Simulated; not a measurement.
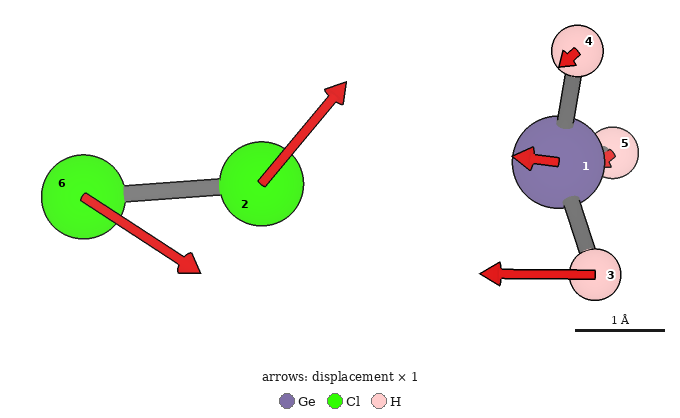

A relaxation of GeH$_{3}$Cl$_{2}$ (multiplicity 2). The starting structure is drawn; red arrows show the displacements, at their true length. The two geometries are superimposed by the best rigid fit.

The picture is a ball-and-stick view, seen at a tilt.

The run was meant to prepare an end point of a later path (reaction) calculation, from a guessed geometry; whether the relaxed structure still is that end point isn't judged here.

These are results of an electronic-structure code, UKS BHLYP-D4/def2-SVP, not measurements.

Input
```yaml
crystal:
  periodic: [false, false, false]
  atoms:
    - { symbol: Ge, position_ang: [0.000417, 0.0, -0.313489] }
    - { symbol: Cl, position_ang: [-8.9e-05, 0.0, 3.100119] }
    - { symbol: H, position_ang: [1.472325, 0.0, -0.73391] }
    - { symbol: H, position_ang: [-0.735511, 1.274693, -0.733991] }
    - { symbol: H, position_ang: [-0.735511, -1.274693, -0.733991] }
    - { symbol: Cl, position_ang: [-3.1e-05, 0.0, 5.146663] }
magnetization:
  spin_polarized: true
  initial_magnetization: 1
basis:
  gaussian: { orbitals: def2-SVP }
hamiltonian:
  xc: { name: BHLYP }
  dispersion: d4
relax:
  f_tol: 0.03
  max_steps: 50
```

Command:
```bash
dft run input.yaml --threads 2 --pin off --max-ram 3072MiB --backend cpu --events-out ev --progress --plain --runs-dir out
```

Q: What did the optimiser do to the structure, and how much energy did it gain?

A: The energy falls by 2.225 eV in 25 accepted moves (26 points after the start). The largest force component goes from 0.45 to 0.014 eV/Å. The line search rejected the trial step at point 25 of the run, counted from 0. The forces were under the threshold at step 8 (counted from 0), but the run went on from there. The largest move after the best rigid fit is that of Cl6, 1.74 Å. Largest moves by element: Cl 1.74 Å, H 1.35 Å, Ge 0.56 Å. Some distances before and after: Ge1–Cl2 3.414 → 2.185 Å, Cl2–Cl6 2.047 → 2.869 Å, Ge1–H3 1.531 → 1.520 Å. New bonds form, among them: Ge1–Cl2 (3.41 → 2.18 Å). Bonds break, among them: Cl2–Cl6 (2.05 → 2.87 Å). Cost: 55 s on 2 threads of AMD EPYC 9R45 96-Core Processor (Zen 5), with other jobs on the host, peak memory 0.3 GiB.

Limits of the set-up: the start holds two separate molecules, 3.4 Å apart at their closest, whose relative position is a soft coordinate.
